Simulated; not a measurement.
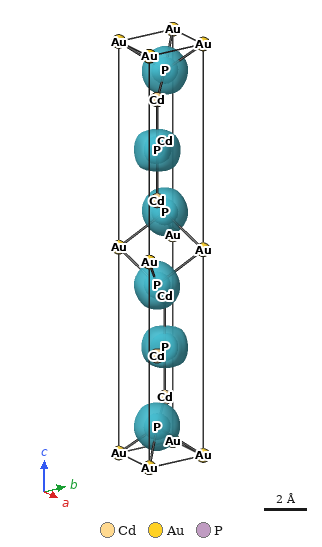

The picture shows: Cd3P3Au. Isosurface of the electron localisation function at 0.7 (cyan), seen slightly off an axis. Core shells are left out. Sticks mark near contacts.

Space group P6₃/mmc; built by placing these elements on a known structure type; not relaxed (largest force 1.2 eV/Å); computed pressure about 4 GPa in this cell.

Method: DFT, PAW plane waves, PBE.

Core electrons are frozen (PAW), and the valence fields are smoothed inside the atomic spheres.

```cif
data_structure
_symmetry_space_group_name_H-M 'P 1'
_symmetry_Int_Tables_number 1
_cell_length_a 4.1375
_cell_length_b 4.1375
_cell_length_c 20.2721
_cell_angle_alpha 90.000
_cell_angle_beta 90.000
_cell_angle_gamma 120.000
_cell_volume 300.54
loop_
_atom_site_label
_atom_site_type_symbol
_atom_site_fract_x
_atom_site_fract_y
_atom_site_fract_z
_atom_site_occupancy
Cd1 Cd 0.33333 0.66667 0.12724 1
Cd2 Cd 0.66667 0.33333 0.62724 1
Cd3 Cd 0.33333 0.66667 0.37276 1
Cd4 Cd 0.66667 0.33333 0.87276 1
Au1 Au 0.00000 0.00000 0.00000 1
Au2 Au 0.00000 0.00000 0.50000 1
P1 P 0.33333 0.66667 0.57775 1
P2 P 0.66667 0.33333 0.07775 1
P3 P 0.33333 0.66667 0.92225 1
P4 P 0.66667 0.33333 0.42225 1
Cd5 Cd 0.33333 0.66667 0.75000 1
Cd6 Cd 0.66667 0.33333 0.25000 1
P5 P 0.33333 0.66667 0.25000 1
P6 P 0.66667 0.33333 0.75000 1
```

Describe the localisation domains.

Answer. At this value the surface marks out six regions wrapped around P (the valence shell of each), counted in one cell of 14 atoms. Any copies at cell faces, edges or corners count once.

Values along some short contacts:
Cd–P (2.39 Å): the ELF peaks at about 0.85 in the valence shell of P, 0.8 Å from its nucleus, and is about 0.40 at the midpoint. P–Au (2.86 Å): the ELF peaks at about 0.85 in the valence shell of P, 0.8 Å from its nucleus, and drops to about 0.25 between the two atoms.

The run behind this (14 atoms in its input) took 2.4 min (wall time) on one thread (processor not recorded). The program was a development build.
